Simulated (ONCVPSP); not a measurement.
# Pseudopotential generation, with input and output: Pa

System: protactinium (Pa, Z = 91), core [Xe] 4f14 5d10, reference valence 5f2 6s2 6p6 6d1 7s2, valence charge 13.
Method: ONCV potential, LDA (Perdew-Wang 92), scalar-relativistic, made with ONCVPSP 4.0.1.

Input file:
```
# ATOM AND REFERENCE CONFIGURATION
# atsym  z   nc   nv     iexc    psfile
  Pa 91.00   13    5  -001012      upf
#
#   n    l    f
    1    0    2.00
    2    0    2.00
    2    1    6.00
    3    0    2.00
    3    1    6.00
    3    2   10.00
    4    0    2.00
    4    1    6.00
    4    2   10.00
    4    3   14.00
    5    0    2.00
    5    1    6.00
    5    2   10.00
    5    3    2.00
    6    0    2.00
    6    1    6.00
    6    2    1.00
    7    0    2.00
#
# PSEUDOPOTENTIAL AND OPTIMIZATION
# lmax
    3
#
#   l,   rc,      ep,       ncon, nbas, qcut
    0    2.05    0.00    4    7    4.80
    1    1.80    0.00    4    9    4.20
    2    3.95    0.00    3    7    3.20
    3    1.40    0.00    4    8    8.90
#
# LOCAL POTENTIAL
# lloc, lpopt,  rc(5),   dvloc0
    4    5    0.95    0.00
#
# VANDERBILT-KLEINMAN-BYLANDER PROJECTORs
# l, nproj, debl
    0    2    2.90
    1    1    1.30
    2    2    3.60
    3    2    3.15
#
# MODEL CORE CHARGE
# icmod, fcfact, rcfact
    0    0.00    0.00
#
# LOG DERIVATIVE ANALYSIS
# epsh1, epsh2, depsh
   -3.00    5.00    0.02
#
# OUTPUT GRID
# rlmax, drl
    6.00    0.01
#
# TEST CONFIGURATIONS
# ncnf
    4
# nvcnf
#   n    l    f
    5
    5    3    2.00
    6    0    2.00
    6    1    6.00
    6    2    1.00
    7    0    1.00
#
    5
    5    3    2.00
    6    0    2.00
    6    1    6.00
    6    2    1.00
    7    0    0.00
#
    5
    5    3    2.00
    6    0    2.00
    6    1    6.00
    6    2    0.00
    7    0    0.00
#
    5
    5    3    1.00
    6    0    2.00
    6    1    6.00
    6    2    2.00
    7    0    2.00
#
```

Hardware: 1 CPU thread, shared host.

Command:
```bash
oncvpsp.x < Pa.dat > Pa.out
```

Output (extracts):
```
ONCVPSP  (Optimized Norm-Conservinng Vanderbilt PSeudopotential)
scalar-relativistic version 4.0.1

#   n    l    f        energy (Ha)
    1    0    2.00    -4.1515857E+03
    2    0    2.00    -7.7303010E+02
    2    1    6.00    -6.4446054E+02
    3    0    2.00    -1.9440194E+02
    3    1    6.00    -1.5863375E+02
    3    2   10.00    -1.2713182E+02
    4    0    2.00    -4.9128537E+01
    4    1    6.00    -3.7443556E+01
    4    2   10.00    -2.5532135E+01
    4    3   14.00    -1.2831816E+01
    5    0    2.00    -1.0831449E+01
    5    1    6.00    -7.2350030E+00
    5    2   10.00    -3.4228724E+00
    5    3    2.00    -9.1813497E-02
    6    0    2.00    -1.6870965E+00
    6    1    6.00    -8.2787257E-01
    6    2    1.00    -9.1936597E-02
    7    0    2.00    -1.5873163E-01

Reference configufation results
  iterations    25
  all-electron total energy (Ha)   -2.71922589D+04

Begin loop to  construct optimized pseudo wave functions
and semi-local pseudopoentials for all angular momenta

Calculating optimized projector #   1

 for l=   0

    Fraction of norm inside rc  0.872586
    Optimizing pswf for qcut=   4.79 a_B^-1,  ecut=  11.48 Ha
    Residual kinetic energy error=  4.15D-04 Ha

    Energy error per electron        Cutoff
         Ha          eV             Ha
         0.01000     0.27211        8.29
         0.00100     0.02721       10.68
         0.00010     0.00272       24.81
         0.00001     0.00027       31.62

Calculating optimized projector #   2

 for l=   0

    Fraction of norm inside rc  0.050509
    Optimizing pswf for qcut=   4.79 a_B^-1,  ecut=  11.48 Ha
    Residual kinetic energy error=  1.87D-04 Ha

    Energy error per electron        Cutoff
         Ha          eV             Ha
         0.01000     0.27211        6.73
         0.00100     0.02721        9.72
         0.00010     0.00272       12.42
         0.00001     0.00027       29.53

Calculating optimized projector #   1

 for l=   1

    Fraction of norm inside rc  0.495107
    Optimizing pswf for qcut=   4.21 a_B^-1,  ecut=   8.86 Ha
    Residual kinetic energy error=  6.38D-03 Ha

    Energy error per electron        Cutoff
         Ha          eV             Ha
         0.01000     0.27211        7.95
         0.00100     0.02721       34.53
         0.00010     0.00272       80.70
         0.00001     0.00027       94.11

   Wellstate for l =  2  n = 11
     eigenvalue =   3.5081
     asymptotic potential =   4.0081
     half-point radius =  6.6797

Calculating optimized projector #   1

 for l=   2

    Fraction of norm inside rc  0.731811
    Optimizing pswf for qcut=   3.20 a_B^-1,  ecut=   5.12 Ha
    Residual kinetic energy error=  6.25D-06 Ha

    Energy error per electron        Cutoff
         Ha          eV             Ha
         0.01000     0.27211        2.68
         0.00100     0.02721        3.56
         0.00010     0.00272        4.34
         0.00001     0.00027        5.54

Calculating optimized projector #   2

 for l=   2

    Fraction of norm inside rc  0.199700
    Optimizing pswf for qcut=   3.20 a_B^-1,  ecut=   5.12 Ha
    Residual kinetic energy error=  8.77D-03 Ha

    Energy error per electron        Cutoff
         Ha          eV             Ha
         0.01000     0.27211        5.69
         0.00100     0.02721       15.47
         0.00010     0.00272       28.52
         0.00001     0.00027       64.95

   Wellstate for l =  3  n =  7
     eigenvalue =   3.0582
     asymptotic potential =   3.5582
     half-point radius =  3.1983

Calculating optimized projector #   1

 for l=   3

    Fraction of norm inside rc  0.489695
    Optimizing pswf for qcut=   8.91 a_B^-1,  ecut=  39.71 Ha
    Residual kinetic energy error=  1.38D-03 Ha

    Energy error per electron        Cutoff
         Ha          eV             Ha
         0.01000     0.27211       33.22
         0.00100     0.02721       42.32
         0.00010     0.00272      126.42
         0.00001     0.00027      148.37

Calculating optimized projector #   2

 for l=   3

    Fraction of norm inside rc  0.084516
    Optimizing pswf for qcut=   8.91 a_B^-1,  ecut=  39.71 Ha
    Residual kinetic energy error=  2.98D-03 Ha

    Energy error per electron        Cutoff
         Ha          eV             Ha
         0.01000     0.27211       35.41
         0.00100     0.02721       44.36
         0.00010     0.00272      102.02
         0.00001     0.00027      161.56

Construct Vanderbilt / Kleinmman-Bylander projectors

B matrix Hermiticity error, ll=   0
   1   2    1.4773E-04

  Orthonormal projector coefficients  1.6329E+01  1.4276E+00

B matrix Hermiticity error, ll=   2
   1   2    1.5480E-04

  Orthonormal projector coefficients  4.6919E+00  1.6139E+00

B matrix Hermiticity error, ll=   3
   1   2   -4.9930E-04

  Orthonormal projector coefficients -8.4151E+00  8.3040E+00

Pseudoatom total energy  -42.960355

Diagnostic tests using Vanderbilt-Kleinman-Bylander pseudopotentials
  1 or more projectors used as specified by nproj input data

   l    rcore       rmatch      e in        delta e   norm test  slope test

   0   2.0539849   2.1163484  -1.6870965  -0.0000014   1.0001336   1.0001365
   0   2.0539849   2.1163484  -0.1587316   0.0000026   1.0000430   1.0000385

   1   1.8007013   1.8553745  -0.8278726  -0.0000057   0.9999997   1.0000242

   2   3.9662048   4.0866274  -0.0919366  -0.0000084   0.9997990   0.9997282
run_diag: lschvkbbe ERROR   2   5   2  60  3.50806340E+00  3.59073337E+00
   2   3.9662048   4.0866274   3.5080634   0.0826700   0.1986231   0.1256571

   3   1.4006399   1.4431663  -0.0918135   0.0000237   1.0001338   1.0000603
   3   1.4006399   1.4431663   3.0581865  -0.0000002   1.0005507   1.0005507

 Testing for bound ghosts
   n   l    E NL Schr. Eq   E Basis Diag.   E Cutoff

       0                      -17.867336     44.96  WARNING - GHOST(-)
   1   0       -1.687098       -1.687089     44.96
   2   0       -0.158729       -0.112524     44.96

       1                       -9.620150     93.03  WARNING - GHOST(-)
   2   1       -0.827878       -0.827284     93.03

       2                       -3.582920     16.42  WARNING - GHOST(-)
   3   2       -0.091945       -0.091798     16.42

   4   3       -0.091790       -0.078543    197.76

 Testing for highly-localized positive-energy ghosts
       l    <radius>/rc     E Basis Diag.   E Cutoff

       0        0.803794        4.280060     44.96  WARNING - GHOST(+)

       2        0.456943        3.322937     16.42  WARNING - GHOST(+)

Test configuration 0

   n   l     f        eae           eps        diff
   1   0  2.0000-4151.58572035
   2   0  2.0000 -773.03009559
   2   1  6.0000 -644.46053892
   3   0  2.0000 -194.40193541
   3   1  6.0000 -158.63375030
   3   2 10.0000 -127.13182449
   4   0  2.0000  -49.12853720
   4   1  6.0000  -37.44355554
   4   2 10.0000  -25.53213451
   4   3 14.0000  -12.83181606
   5   0  2.0000  -10.83144923
   5   1  6.0000   -7.23500297
   5   2 10.0000   -3.42287239
   5   3  2.0000   -0.09181350   -0.09178985    2.37D-05
   6   0  2.0000   -1.68709646   -1.68709788   -1.42D-06
   6   1  6.0000   -0.82787257   -0.82787824   -5.67D-06
   6   2  1.0000   -0.09193660   -0.09194504   -8.44D-06
   7   0  2.0000   -0.15873163   -0.15872900    2.64D-06

    Total energies and differences
      AE_ref= -2.71922589D+04  AE_tst= -2.71922589D+04  dif=  0.00D+00
      PS_ref= -4.29603548D+01  PS_tst= -4.29603548D+01  dif=  2.13D-14
      PSP excitation error= -2.13D-14

Test configuration 1

   n   l     f        eae           eps        diff
   1   0  2.0000-4151.80796549
   2   0  2.0000 -773.25142618
   2   1  6.0000 -644.68189210
   3   0  2.0000 -194.62288802
   3   1  6.0000 -158.85470341
   3   2 10.0000 -127.35276366
   4   0  2.0000  -49.34956981
   4   1  6.0000  -37.66459276
   4   2 10.0000  -25.75315547
   4   3 14.0000  -13.05279328
   5   0  2.0000  -11.05234165
   5   1  6.0000   -7.45592178
   5   2 10.0000   -3.64386957
   5   3  2.0000   -0.31146956   -0.31460642   -3.14D-03
   6   0  2.0000   -1.90871732   -1.91192464   -3.21D-03
   6   1  6.0000   -1.04882284   -1.05151593   -2.69D-03
   6   2  1.0000   -0.29477804   -0.29575460   -9.77D-04
   7   0  1.0000   -0.34505193   -0.34611448   -1.06D-03

    Total energies and differences
      AE_ref= -2.71922589D+04  AE_tst= -2.71920090D+04  dif=  2.50D-01
      PS_ref= -4.29603548D+01  PS_tst= -4.27098837D+01  dif=  2.50D-01
      PSP excitation error= -5.70D-04

Test configuration 2

   n   l     f        eae           eps        diff
   1   0  2.0000-4152.06490794
   2   0  2.0000 -773.50713769
   2   1  6.0000 -644.93762797
   3   0  2.0000 -194.87803564
   3   1  6.0000 -159.10984830
   3   2 10.0000 -127.60790111
   4   0  2.0000  -49.60474704
   4   1  6.0000  -37.91976334
   4   2 10.0000  -26.00829708
   4   3 14.0000  -13.30787322
   5   0  2.0000  -11.30710042
   5   1  6.0000   -7.71063753
   5   2 10.0000   -3.89854305
   5   3  2.0000   -0.56298777   -0.57134183   -8.35D-03
   6   0  2.0000   -2.16316575   -2.17157450   -8.41D-03
   6   1  6.0000   -1.30089840   -1.30800556   -7.11D-03
   6   2  1.0000   -0.52236147   -0.52398933   -1.63D-03

    Total energies and differences
      AE_ref= -2.71922589D+04  AE_tst= -2.71915640D+04  dif=  6.95D-01
      PS_ref= -4.29603548D+01  PS_tst= -4.22624085D+01  dif=  6.98D-01
      PSP excitation error= -2.99D-03

Test configuration 3

psatom: WARNING lschvkbb convergence error n,l,iter=   4   3   4
ea(ii),et,emin,emax -1.005119E-01 -1.105631E-01 -1.105631E-01 -1.105631E-01
run_config: WARNING for fully non-local PS atom, stg. 1
 WARNING no output for configuration 4

Test configuration 4

   n   l     f        eae           eps        diff
   1   0  2.0000-4151.73570598
   2   0  2.0000 -773.18854032
   2   1  6.0000 -644.61823289
   3   0  2.0000 -194.57256365
   3   1  6.0000 -158.80432223
   3   2 10.0000 -127.30160898
   4   0  2.0000  -49.29692378
   4   1  6.0000  -37.61147706
   4   2 10.0000  -25.69995233
   4   3 14.0000  -13.00092265
   5   0  2.0000  -10.99611330
   5   1  6.0000   -7.39598428
   5   2 10.0000   -3.57465640
   5   3  1.0000   -0.19505638   -0.20563359   -1.06D-02
   6   0  2.0000   -1.78616729   -1.79928449   -1.31D-02
   6   1  6.0000   -0.90133779   -0.91062967   -9.29D-03
   6   2  2.0000   -0.11919717   -0.12039269   -1.20D-03
   7   0  2.0000   -0.17151763   -0.17437499   -2.86D-03

    Total energies and differences
      AE_ref= -2.71922589D+04  AE_tst= -2.71922204D+04  dif=  3.85D-02
      PS_ref= -4.29603548D+01  PS_tst= -4.29196943D+01  dif=  4.07D-02
      PSP excitation error= -2.16D-03
```

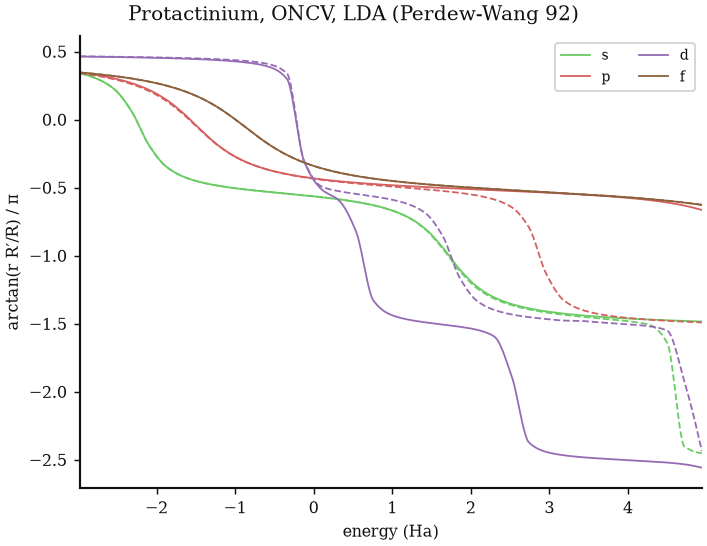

*Unwrapped phase arctan(r R′/R) in units of π against energy, all-electron (solid) and pseudo (dashed); the pseudo phase is matched to the all-electron one at the reference energy. Here R(r) is the radial function. A near-vertical step is a level narrower than the spacing of the points behind the curves.*

- First channel to depart above its reference energy: the d channel: its phase error passes 0.05 rad 0.2 Ha above its reference energy, against 2.2 Ha for p.
- Ghost states: Going away from the reference energies, the phases part by more than π/2 in: s at about 4.6 Ha (above its reference energy, pseudo phase lower); p at about 2.9 Ha (above its reference energy, pseudo phase lower); d at about 0.6 Ha (above its reference energy, pseudo phase higher). Such a step is either a state that only one of the two atoms has or an ordinary level shifted in energy. The separate test gives: GHOST(-) flagged for s at -486.2 eV, p at -261.8 eV, d at -97.5 eV; GHOST(+) flagged for s at 116.5 eV, d at 90.4 eV. The bound ghosts lie below the range of the plot.
- Range over which the phases agree within 0.05 rad: s: up to about 3.9 Ha; p: up to about 1.4 Ha; d: between about -0.1 and 0.1 Ha; f: over the whole range drawn.

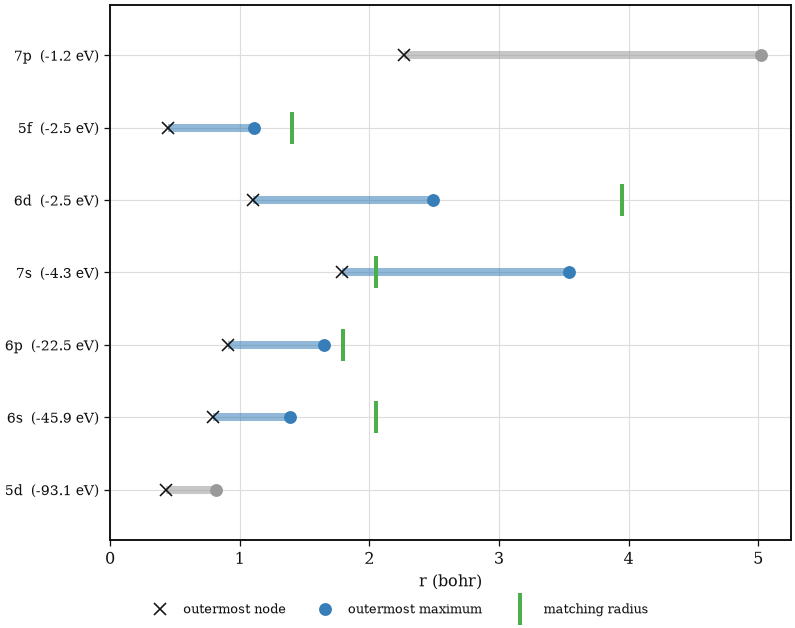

*Outer shells of the all-electron reference atom: each bar runs from the outermost node (or the nucleus) to the outermost maximum of u(r); the tick is the radius chosen for the pseudo-wave. Shells without a tick have no pseudo-wave of their own. Levels, nodes and maxima are from ld1.x, scalar-relativistic.*

- Radii against the shells: 6s: 2.05 bohr, outside the maximum; 6p: 1.80 bohr, outside the maximum; 7s: 2.05 bohr, between node and maximum; 6d: 3.95 bohr, outside the maximum; 5f: 1.40 bohr, outside the maximum.

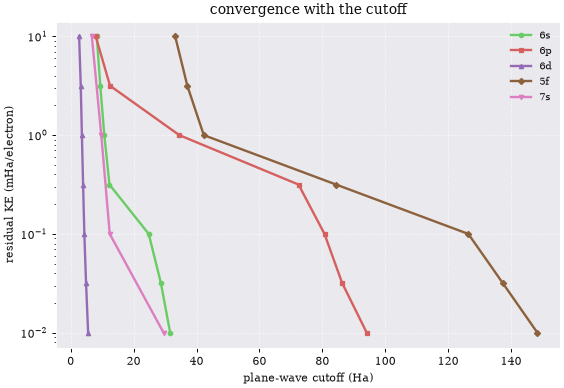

*Residual kinetic energy of the pseudo-waves (the first of each channel, and further valence shells) beyond the plane-wave cutoff, as the generator prints it.*

- Cutoffs for 1 mHa per electron: 5f: 42 Ha; 6p: 35 Ha; 6s: 11 Ha; 7s: 9.7 Ha; 6d: 3.6 Ha.
- Cutoffs for the occupied states: 42 Ha for 1 mHa and 126 Ha for 0.1 mHa per electron. The first is set by 5f.
- Hardest wave at 1 mHa per electron: 5f, with rc = 1.40 bohr and qcut = 8.9 1/bohr. The optimisation minimises, but can't always remove, the kinetic energy above qcut²/2 = 39.6 Ha, and a larger rc would as a rule soften the wave at some cost in transferability. The potential isn't sound: its ghost test gives GHOST(-) flagged for s at -486.2 eV, p at -261.8 eV, d at -97.5 eV; GHOST(+) flagged for s at 116.5 eV, d at 90.4 eV.

Key numbers:

- outcome: generated, with a ghost state
- cutoffs needed: 42 Ha and 126 Ha (the cutoffs at which the residual kinetic energy of the hardest occupied pseudo-wave falls to 1 and 0.1 mHa per electron)
- ghost test: GHOST(-) flagged for s at -486.2 eV, p at -261.8 eV, d at -97.5 eV; GHOST(+) flagged for s at 116.5 eV, d at 90.4 eV
- configuration tests: 1 of 4 tests not solved
- largest excitation error among the tests solved: -81 meV (all-electron minus pseudo) for 5f2 6s2 6p6 6d1 7s0
- range over which the phases arctan(r R′/R) at the test radius agree within 0.05 rad (a looser test near the poles than one of phase shifts): s: up to about 3.9 Ha; p: up to about 1.4 Ha; d: between about -0.1 and 0.1 Ha; f: over the whole range computed
- wall time: 4.2 s

Notes:

The potential has a bound ghost state, so it can't be used as it stands. The scattering phases part by more than π/2 and stay apart in p from about 2.9 Ha: a level there is either far displaced or one that only the pseudo-atom has. Warnings of the program, in the generation or the tests: psatom: WARNING lschvkbb convergence error n,l,iter= 4 3 4.
